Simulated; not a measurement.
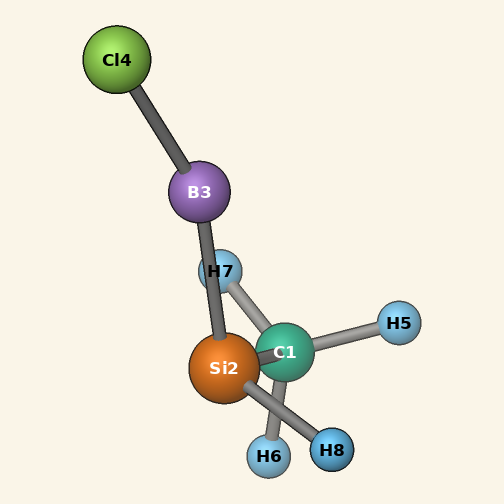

C1 lies behind Si2. The molecule seen a little off the Si2–C1 bond, Si2 in front. Atoms fade into the background with distance from the viewer. The geometry was computed by an optimisation with PBE-D4/def2-SVP. No frequency run is at hand to confirm it as a minimum.

What is the torsion angle B3–Si2–C1–H5? The sign is positive where the front bond must turn clockwise to cover the back bond.

75°, synclinal (gauche).

The calculation behind this (8 atoms in its input) took 11 s of wall time on 2 threads of Intel Xeon 6975P-C. The host was shared, so the time is rough. The program was a development build.
